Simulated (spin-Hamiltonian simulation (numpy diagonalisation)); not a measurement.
# EPR of a boron centre at 9.3, 130 and 240 GHz

Powder spectra of a spin-1/2 centre with a boron nucleus, simulated with one spin Hamiltonian at three microwave frequencies and drawn against g in place of the field. Parameters: spin S = 1/2; g = 2.0096; A⊥(¹¹B) = 27.3 MHz and A∥(¹¹B) = 43.1 MHz. The lines are 0.8 mT wide (peak to peak).

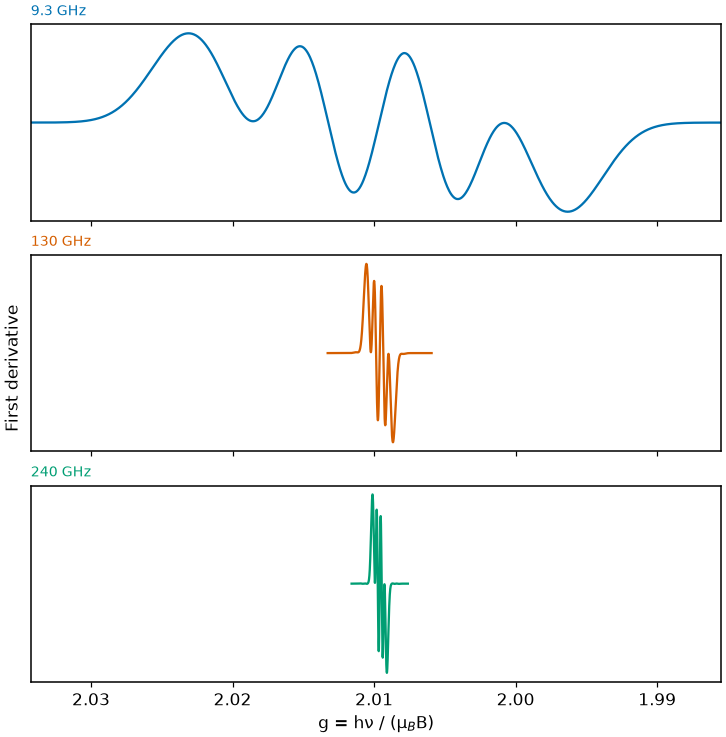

The hyperfine splitting by ¹¹B is about the same in field at each frequency, so on the g scale it shrinks as the frequency grows. A fifth of natural boron is ¹⁰B, whose spin of 3 adds seven lines of its own.
